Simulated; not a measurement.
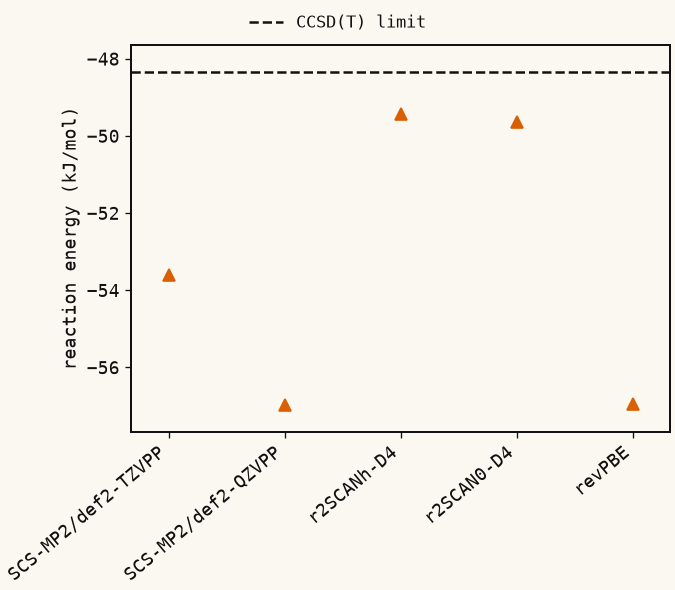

Electronic reaction energy of GaSiPH₆O (OP[SiH2][GaH2]) + H₂S (S) → GaH₃S ([SH][GaH2]) + SiPH₅O (OP[SiH3]) (SMILES in brackets) at several levels (functionals in def2-TZVPP unless a basis is named), isolated molecules at PBE0-D4 triple-zeta geometries, minima by their frequencies, no zero-point or thermal terms. The line is frozen-core CCSD(T) at the basis limit (MP2 extrapolated from triple and quadruple zeta, plus CCSD(T) less MP2 in a smaller set). No dispersion term is added to revPBE. The distance of SCS-MP2/def2-TZVPP and SCS-MP2/def2-QZVPP to the limit includes basis error. The limit lies 4.1 kJ/mol from CCSD(T)/def2-TZVPP, so the line itself is uncertain by a part of that.

What range do the values span, the line included?

Answer. From −57.0 kJ/mol (SCS-MP2/def2-QZVPP) to −48.3 kJ/mol (CCSD(T) limit).

Give the values.

Answer.
```
             level  kJ/mol  less CCSD(T) limit
SCS-MP2/def2-TZVPP   −53.6                −5.3
SCS-MP2/def2-QZVPP   −57.0                −8.7
        r2SCANh-D4   −49.4                −1.1
        r2SCAN0-D4   −49.7                −1.3
            revPBE   −57.0                −8.6
     CCSD(T) limit   −48.3                 0.0
```

Caveats: no scalar relativity up to krypton; outer-core shells are correlated without core-valence functions, which makes the correlated values less sure; one conformer of each flexible molecule.
